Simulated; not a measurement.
# Ca12Mg3Cu: density-of-states calculation

Ca12Mg3Cu (16 atoms in the cell), computed with DFT PBE, scalar-relativistic, plane waves, PAW, no spin polarisation.

The structure was built on a prototype by a generator; it need not be a known phase. It belongs to a series of runs on one base structure; here: elements placed on the fcc lattice at random, relaxed. Figures and captions count atoms from 1; the log counts them from 0 in places.

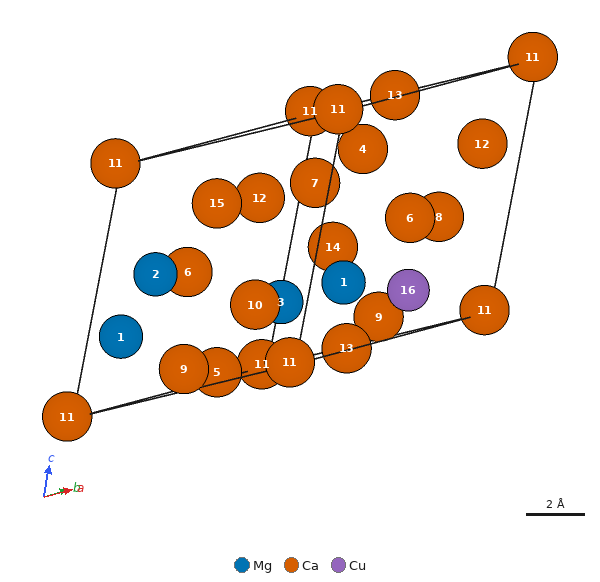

Fig. 1: The input geometry (spheres-only view of the cell of the calculation, set on other vectors, seen at an oblique angle; atoms are numbered from 1 in the order of the input). An atom can appear more than once, as a periodic image.

Key numbers

- outcome: converged
- space group (tolerance 0.01 Å): P1 (1)
- electrons treated: 169
- free energy: −34198.7855 eV
- Fermi energy: 5.379 eV
- gap on the k-point mesh: none (metallic)
- pressure: 0.02 GPa
- largest force (length of the vector): 0.031 eV/Å
- hardware: 4 threads of Arm Neoverse V2, 24 GiB of memory available, shared host
- wall time: 1.8 min (CPU time 7.3 min)
- peak memory: 2.5 GiB

Input file
```yaml
crystal:
  lattice:
    - [-4.540512, 6.107075, -5.668217]
    - [4.278201, 5.73398, 5.558219]
    - [4.430482, -6.008729, -5.450234]
  atoms:
    - { symbol: Mg, position: [0.7140755289, 0.5346491175, 0.7320312423] }
    - { symbol: Mg, position: [0.4875544071, 0.2221011965, 0.2589614913] }
    - { symbol: Mg, position: [0.7436497728, 0.7681328887, 0.5195811628] }
    - { symbol: Ca, position: [0.1917501137, 0.9686520501, 0.7246361061] }
    - { symbol: Ca, position: [0.9644694047, 0.2626846329, 0.75137615] }
    - { symbol: Ca, position: [0.5194082472, 0.0466291438, 0.5356826157] }
    - { symbol: Ca, position: [0.2735626291, 0.3121004974, 0.5541858111] }
    - { symbol: Ca, position: [0.552974998, 0.8882899083, 0.8185890708] }
    - { symbol: Ca, position: [0.9074945294, 0.4311145024, 0.4063560392] }
    - { symbol: Ca, position: [0.7190598274, 0.9216357385, 0.2288581247] }
    - { symbol: Ca, position: [0.9869662696, 0.0143829141, 0.0158509953] }
    - { symbol: Ca, position: [0.2903415144, 0.5089084826, 0.2654836536] }
    - { symbol: Ca, position: [0.9959010281, 0.7040342462, 0.2004505931] }
    - { symbol: Ca, position: [0.5642770886, 0.4135204614, 0.0231459936] }
    - { symbol: Ca, position: [0.2595889611, 0.7429465828, 0.9782922145] }
    - { symbol: Cu, position: [0.8219555605, 0.2619875071, 0.9850248787] }
basis:
  ecutwfc: 420
kpoints:
  mp_grid: { grid: [4, 5, 5] }
hamiltonian:
  xc: pbe
scf:
  occupations: { method: gaussian, width: 0.1 }
  n_extra_bands: 8
output:
  forces: true
  stress: true
  eigenvalues: true
  populations: true
  dos:
    method: { smearing: { sigma: 0.1, scheme: gaussian } }
    projected: true
    de: 0.02
  write_density: true
  write_potential: true
  elf: true
  volumetric_format: npy
```

Launched with:
```bash
dft run input.yaml --threads 4 --pin off --max-ram 9216MiB --backend cpu --events-out ev --progress --plain --runs-dir out
```

What the program printed
```
scf.n_extra_bands = 8 over 85 filled bands (N_el = 169.0): the run solves 93 bands
Engine: dft, aarch64-unknown-linux-gnu
Pseudopotentials: kind: paw
Pseudopotential: Mg, paw, valence charge 10, recommended cutoff 420 eV (normal), Mg.paw
Pseudopotential: Ca, paw, valence charge 10, recommended cutoff 420 eV (normal), Ca.paw
Pseudopotential: Cu, paw, valence charge 19, recommended cutoff 420 eV (normal), Cu.paw
Functional definition: PBE
  parameter kappa = 0.804
  parameter beta = 0.06672455060314922
  exchange = pbe_x(kappa = kappa, mu = beta*pi^2/3)
  correlation = pbe_c(beta = beta)
Crystal: 16 atoms, lattice volume = 572.752 Å³
Basis set: ecut = 420 eV, 11207 PW (Γ), exchange–correlation on 128×128×128 points (8 copies of the dense FFT grid, shifted against one another)
Bands: 93, of which v1, the nominal top of the filled ones, is band 85 counted from 1 (84 counted from 0)
Symmetry: 1 space group operations
Space group: P1 (ITA 1), of the structure as read, at distance tolerance 8.3e-5 Å
k-points: 51 of 100 (time reversal used)
Non-local potential: Mg, projectors of the file, l = 0: 3, l = 1: 2, l = 2: 1
Non-local potential: Ca, projectors of the file, l = 0: 3, l = 1: 2, l = 2: 2
Non-local potential: Cu, projectors of the file, l = 0: 3, l = 1: 2, l = 2: 3, l = 3: 1
PAW form: soft (Blöchl's): semilocal exchange-correlation on the pseudo side does not see the compensation charge
PAW one-centre angular grid: Mg, 110 points (default); XC on 64 Gauss nodes
PAW one-centre angular grid: Ca, 110 points (default); XC on 64 Gauss nodes
PAW one-centre angular grid: Cu, 590 points (default); XC on 64 Gauss nodes
Initial density: superposition of atomic densities (neutral atoms: chi_scale 0, normalization atom), corrected by the library's trained network
Initial wavefunctions: pseudopotential atomic-orbital guess
Functional: x = pbe(κ = 0.804, μ = 0.2195149727645171), c = pbe(β = 0.06672455060314922)
SCF iter   1: F=—  HF=-34198.798810 eV  |F-HF|=—  |Δ(HF+E_count)|=         —  Δρ=1.81e-3  dr2=1.32e-1  ethr=1.77e-3  ⟨swp⟩=7.4  Hψ=19878  notcnv=0
preconditioner: auto → Kerker (q_TF=auto, 2.226 Å⁻¹)  [metal: Δε(μ)=0.001 eV  Ē_g=2.368 eV  σ=0.100 eV  W_gap=0.01  n_scr=102 (ndim 8)  ℏωp=9.9 eV  f_vac=0.000  D(μ)=12.86/eV (n_scr^D=70)]
SCF iter   2: F=—  HF=-34198.793239 eV  |F-HF|=—  |Δ(HF+E_count)|=   5.57e-3  Δρ=1.22e-3  dr2=5.25e-2  ethr=7.84e-5  ⟨swp⟩=2.0  Hψ=6027  notcnv=0
SCF iter   3: F=—  HF=-34198.796696 eV  |F-HF|=—  |Δ(HF+E_count)|=   3.46e-3  Δρ=4.05e-3  dr2=6.79e-2  ethr=3.11e-5  ⟨swp⟩=2.0  Hψ=9078  notcnv=0
SCF iter   4: F=—  HF=-34198.785411 eV  |F-HF|=—  |Δ(HF+E_count)|=   1.13e-2  Δρ=5.50e-4  dr2=1.72e-3  ethr=3.11e-5  ⟨swp⟩=2.0  Hψ=8946  notcnv=0  defer=1
SCF iter   5: F=—  HF=-34198.785256 eV  |F-HF|=—  |Δ(HF+E_count)|=   1.55e-4  Δρ=1.28e-4  dr2=2.24e-4  ethr=1.02e-6  ⟨swp⟩=2.0  Hψ=6472  notcnv=0  defer=1
SCF iter   6: F=—  HF=-34198.785228 eV  |F-HF|=—  |Δ(HF+E_count)|=   2.77e-5  Δρ=3.56e-5  dr2=1.82e-5  ethr=1.33e-7  ⟨swp⟩=2.0  Hψ=5836  notcnv=0  defer=1
SCF iter   7: F=—  HF=-34198.785489 eV  |F-HF|=—  |Δ(HF+E_count)|=   2.61e-4  Δρ=6.24e-5  dr2=1.65e-5  ethr=1.07e-8  ⟨swp⟩=2.0  Hψ=8902  notcnv=0  defer=1
SCF iter   8: F=—  HF=-34198.785486 eV  |F-HF|=—  |Δ(HF+E_count)|=   2.38e-6  Δρ=5.49e-6  dr2=3.89e-7  ethr=9.79e-9  ⟨swp⟩=2.0  Hψ=5098  notcnv=0  defer=1
SCF iter   9: F=-34198.785486 eV  HF=-34198.785486 eV  |F-HF|=3.16e-8  |Δ(HF+E_count)|=   2.10e-8  Δρ=3.23e-6  dr2=7.45e-8  ethr=5.92e-11  ⟨swp⟩=15.6  Hψ=42335  notcnv=0
SCF 1 converged in 9 iterations: F = -34198.785486 eV  dr2 = 7.45e-8
  greatest PAW one-centre occupation: 1.000 electrons in one spin orbital (limit 2), on the Cu atom at site 15 (counted from 0), in its partial waves of l = 0
SCF converged after 9 iterations
Free energy (F): -34198.785486 eV
Harris-Foulkes:  -34198.785486 eV  (|F-HF|=3.16e-8)
Internal energy: -34198.719504 eV  (E = F + TS)
E sigma→0 (E₀):  -34198.752495 eV
Entropy (-TS):   -0.065982 eV (-4.124 meV/atom)
Fermi energy:    5.378627 eV
--- Per-component energies (eV) ---
  E_band       = -3689.190473
  E_kinetic    = 3835.950977
  E_local      = -22374.588371  (includes V_loc(G=0)·N_el)
  E_nonlocal   = 1441.940972
  E_hartree    = 8490.278954
  E_xc         = -1806.064922
  E_vxc        = -2258.799829  (∫ρ·V_xc dr)
  E_paw        = -12841.456660  (= ΣΔE_a)
  E_vpaw       = -1314.230673  (= ΣTr[D̂ρ^β])
  E_aug_tail   = 0.000199  (compensation charges beyond the density's cutoff)
  E_ewald      = -10944.780653
  E_smearing   = -0.065982  (= −TS)
  E_closure    = -0.000000  (closes the sum)
  Σ components = -34198.785486   (vs F -34198.785486, Δ=0.00e0)
--- Forces (eV/Å), atoms counted from 1 ---
  atom   1  Mg    -0.02516983     0.01597990    -0.00906603
  atom   2  Mg     0.01327837     0.01756150    -0.01193926
  atom   3  Mg     0.00862527    -0.02125524    -0.01535014
  atom   4  Ca     0.01284816     0.00696449     0.01158297
  atom   5  Ca     0.01022302    -0.01467015     0.02147552
  atom   6  Ca     0.00484409     0.00627395     0.01447449
  atom   7  Ca    -0.00808372     0.00592391     0.01068349
  atom   8  Ca    -0.00434123     0.01656066    -0.01115149
  atom   9  Ca     0.01398055    -0.00808851     0.01886703
  atom  10  Ca     0.02034190    -0.00433976    -0.01442394
  atom  11  Ca    -0.00064655    -0.00277090     0.00196453
  atom  12  Ca     0.00327982     0.00994658    -0.02877426
  atom  13  Ca    -0.01687030    -0.00050286     0.02264379
  atom  14  Ca    -0.00513202     0.00919435    -0.02256447
  atom  15  Ca    -0.01071908    -0.01716978    -0.00187123
  atom  16  Cu    -0.01647163    -0.01958234     0.01339717
  max |Σ_I F_I| component: 5.18e-5 eV/Å
--- Stress (GPa, compression-positive) ---
        0.083150       0.075397      -0.086259
        0.075397      -0.119874       0.017064
       -0.086259       0.017064       0.102449
  P = ⅓ Tr σ = 0.0219 GPa (0.219 kbar)
--- Band table (eV; the first three rows and the last of 51) ---
  k-point 0: bands = ["-107.1661", "-70.6390", "-70.5329", "-70.4945", "-64.5679", "-64.5426", "-64.5044", "-37.3986", "-37.3964", "-37.3857", "-37.2967", "-37.2863", "-37.2789", "-37.2565", "-37.2478", "-37.2424", "-36.7234", "-36.6196", "-36.6133", "-36.6083", "-36.5585", "-36.4600", "-36.4443", "-36.3982", "-36.3752", "-36.3745", "-36.3557", "-36.3405", "-17.7318", "-17.7255", "-17.6893", "-17.6436", "-17.6364", "-17.6312", "-17.6258", "-17.6188", "-17.6183", "-17.6082", "-17.5979", "-17.5968", "-17.5938", "-17.5847", "-17.5589", "-17.4717", "-17.4666", "-17.4522", "-17.4451", "-17.4409", "-17.4315", "-17.4160", "-17.4132", "-17.4028", "-17.3991", "-17.3952", "-17.3781", "-17.3742", "-17.3626", "-17.3577", "-17.3553", "-17.3475", "-17.3284", "-17.3267", "-17.3246", "-17.3011", "0.6532", "2.3388", "2.5346", "2.5617", "2.5993", "2.6346", "2.6566", "3.0238", "3.0868", "3.1653", "3.4122", "3.7154", "3.7961", "3.8554", "4.1577", "4.2845", "4.3671", "4.4463", "4.6258", "4.9978", "5.2596", "5.5511", "5.9286", "6.0009", "6.0873", "6.1096", "6.1253", "6.1970", "6.2276"]
  k-point 1: bands = ["-107.1661", "-70.6390", "-70.5329", "-70.4945", "-64.5679", "-64.5426", "-64.5044", "-37.3986", "-37.3964", "-37.3857", "-37.2967", "-37.2863", "-37.2789", "-37.2565", "-37.2478", "-37.2424", "-36.7234", "-36.6196", "-36.6133", "-36.6083", "-36.5585", "-36.4600", "-36.4443", "-36.3982", "-36.3752", "-36.3745", "-36.3557", "-36.3405", "-17.7317", "-17.7249", "-17.6890", "-17.6444", "-17.6381", "-17.6289", "-17.6244", "-17.6189", "-17.6167", "-17.6083", "-17.6014", "-17.5981", "-17.5928", "-17.5851", "-17.5591", "-17.4714", "-17.4657", "-17.4528", "-17.4447", "-17.4404", "-17.4292", "-17.4157", "-17.4125", "-17.4053", "-17.3988", "-17.3958", "-17.3784", "-17.3739", "-17.3625", "-17.3591", "-17.3547", "-17.3460", "-17.3305", "-17.3265", "-17.3242", "-17.3013", "0.7867", "2.1667", "2.4977", "2.5597", "2.5958", "2.6247", "2.6528", "2.7951", "2.8455", "3.1723", "3.4221", "3.6075", "3.8477", "3.9887", "4.1522", "4.4367", "4.5883", "4.8406", "4.9127", "5.1708", "5.2672", "5.6717", "5.7277", "5.7858", "5.9662", "6.0563", "6.1126", "6.1735", "6.2133"]
  k-point 2: bands = ["-107.1661", "-70.6390", "-70.5329", "-70.4945", "-64.5679", "-64.5426", "-64.5044", "-37.3986", "-37.3964", "-37.3857", "-37.2967", "-37.2863", "-37.2789", "-37.2565", "-37.2478", "-37.2424", "-36.7234", "-36.6196", "-36.6133", "-36.6083", "-36.5585", "-36.4601", "-36.4443", "-36.3982", "-36.3753", "-36.3744", "-36.3556", "-36.3404", "-17.7317", "-17.7239", "-17.6885", "-17.6454", "-17.6404", "-17.6288", "-17.6211", "-17.6196", "-17.6134", "-17.6116", "-17.6043", "-17.5945", "-17.5921", "-17.5871", "-17.5596", "-17.4702", "-17.4647", "-17.4544", "-17.4435", "-17.4397", "-17.4260", "-17.4160", "-17.4135", "-17.4067", "-17.3989", "-17.3972", "-17.3788", "-17.3734", "-17.3633", "-17.3603", "-17.3540", "-17.3444", "-17.3322", "-17.3263", "-17.3238", "-17.3017", "1.1609", "1.7170", "2.4160", "2.5022", "2.5735", "2.6002", "2.6368", "2.6652", "2.7357", "2.9050", "3.1000", "3.8193", "4.1126", "4.3031", "4.5095", "4.6860", "5.0064", "5.0851", "5.2152", "5.2503", "5.3377", "5.4013", "5.5632", "5.6236", "5.7953", "5.8949", "6.0877", "6.1499", "6.1647"]
  k-point 50: bands = ["-107.1661", "-70.6390", "-70.5329", "-70.4945", "-64.5679", "-64.5426", "-64.5044", "-37.3986", "-37.3964", "-37.3857", "-37.2967", "-37.2863", "-37.2789", "-37.2565", "-37.2478", "-37.2424", "-36.7234", "-36.6196", "-36.6133", "-36.6083", "-36.5586", "-36.4601", "-36.4443", "-36.3982", "-36.3753", "-36.3745", "-36.3556", "-36.3404", "-17.7319", "-17.7251", "-17.6886", "-17.6478", "-17.6401", "-17.6327", "-17.6244", "-17.6171", "-17.6157", "-17.6079", "-17.6002", "-17.5965", "-17.5914", "-17.5829", "-17.5574", "-17.4759", "-17.4628", "-17.4537", "-17.4451", "-17.4385", "-17.4243", "-17.4158", "-17.4132", "-17.4054", "-17.4000", "-17.3960", "-17.3792", "-17.3743", "-17.3640", "-17.3604", "-17.3548", "-17.3449", "-17.3302", "-17.3276", "-17.3236", "-17.3018", "1.2136", "1.7692", "2.1527", "2.3706", "2.5736", "2.6059", "2.6282", "2.6458", "2.6732", "3.1714", "3.2388", "3.7576", "4.0535", "4.4906", "4.6165", "4.6859", "5.0195", "5.1156", "5.1659", "5.1886", "5.2832", "5.3540", "5.5426", "5.7318", "5.8168", "5.9101", "5.9817", "6.0509", "6.0855"]
--- Löwdin populations: 16 sites ---
  site symbol       q [e]
     0     Mg      9.5553
     1     Mg      9.5800
     2     Mg      9.5773
     3     Ca      9.3980
     4     Ca      9.3765
     5     Ca      9.4150
     6     Ca      9.4225
     7     Ca      9.3612
     8     Ca      9.3550
     9     Ca      9.4044
    10     Ca      9.3869
    11     Ca      9.4112
    12     Ca      9.4025
    13     Ca      9.3710
    14     Ca      9.4451
    15     Cu     19.4868
  spilling = 0.047641 (of n_electrons = 169.000000)
```

File populations.tsv
```
# site	symbol	l	j	q
# orbitals = lowdin
# n_electrons = 169.000000
# spilling = 0.047641
0	Mg	0_2S	-	1.999330
0	Mg	0_3S	-	1.556010
0	Mg	1_2P	-	5.999974
1	Mg	0_2S	-	1.999329
1	Mg	0_3S	-	1.580649
1	Mg	1_2P	-	5.999976
2	Mg	0_2S	-	1.999215
2	Mg	0_3S	-	1.578157
2	Mg	1_2P	-	5.999973
3	Ca	0_3S	-	1.996141
3	Ca	0_4S	-	1.404016
3	Ca	1_3P	-	5.997800
4	Ca	0_3S	-	1.996197
4	Ca	0_4S	-	1.382669
4	Ca	1_3P	-	5.997647
5	Ca	0_3S	-	1.996888
5	Ca	0_4S	-	1.419990
5	Ca	1_3P	-	5.998150
6	Ca	0_3S	-	1.997500
6	Ca	0_4S	-	1.426415
6	Ca	1_3P	-	5.998557
7	Ca	0_3S	-	1.996299
7	Ca	0_4S	-	1.367190
7	Ca	1_3P	-	5.997718
8	Ca	0_3S	-	1.997567
8	Ca	0_4S	-	1.358766
8	Ca	1_3P	-	5.998637
9	Ca	0_3S	-	1.995690
9	Ca	0_4S	-	1.411371
9	Ca	1_3P	-	5.997387
10	Ca	0_3S	-	1.996795
10	Ca	0_4S	-	1.392018
10	Ca	1_3P	-	5.998097
11	Ca	0_3S	-	1.997252
11	Ca	0_4S	-	1.415629
11	Ca	1_3P	-	5.998368
12	Ca	0_3S	-	1.996600
12	Ca	0_4S	-	1.407958
12	Ca	1_3P	-	5.997910
13	Ca	0_3S	-	1.996736
13	Ca	0_4S	-	1.376207
13	Ca	1_3P	-	5.998017
14	Ca	0_3S	-	1.997001
14	Ca	0_4S	-	1.449938
14	Ca	1_3P	-	5.998115
15	Cu	0_3S	-	1.998279
15	Cu	0_4S	-	1.607989
15	Cu	1_3P	-	5.999444
15	Cu	2_3D	-	9.881102
```

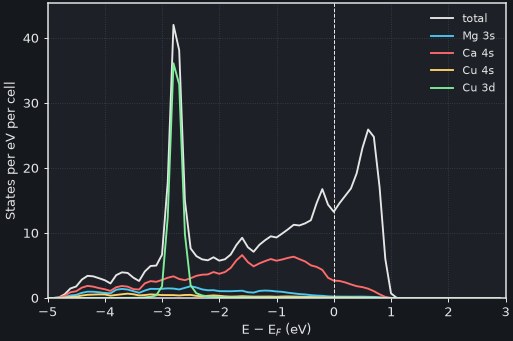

Fig. 2: Density of states (projected on Löwdin-orthogonalised atomic shells), with energies from the Fermi level. There are states at the Fermi level: a metal at this level of theory.

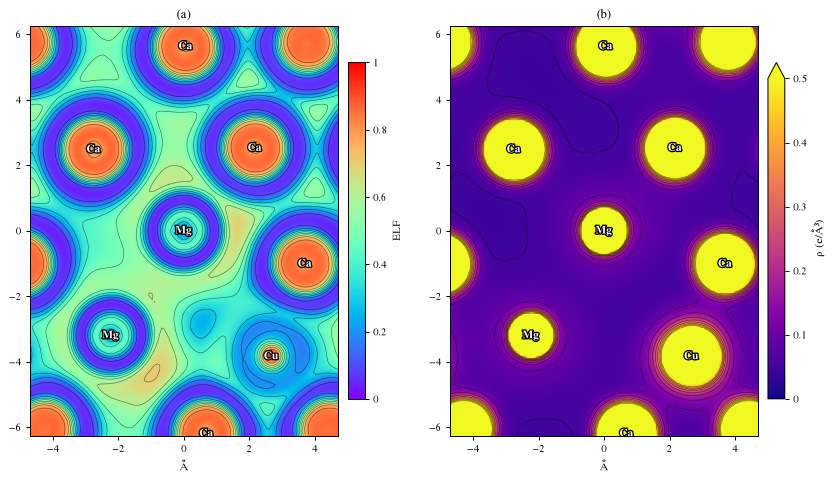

Fig. 3: (a) ELF; (b) valence charge density (pseudo) on the (011̄) plane of the conventional cell. Atoms in the plane: Mg, Ca and Cu. Ca–Mg (3.34 Å): ρ is about 0.08 e/Å³ halfway; the ELF is about 0.35 at the midpoint (no shared electron pair). Ca–Cu (3.02 Å): ρ is about 0.12 e/Å³ halfway; the ELF is about 0.20 at the midpoint; no localised pair between them. Ca–Cu (3.10 Å): ρ at the midpoint is about 0.12 e/Å³; the ELF is about 0.25 at the midpoint (no shared electron pair). Away from the nuclei the density in this plane falls to 0.04 e/Å³ at its lowest. The ELF has a maximum of about 0.55 in the space between the atoms. The strong features right at Ca and Cu lie inside the PAW spheres (semicore, d or f shells) and say nothing about bonding. The fields are those of the smooth PAW valence density.
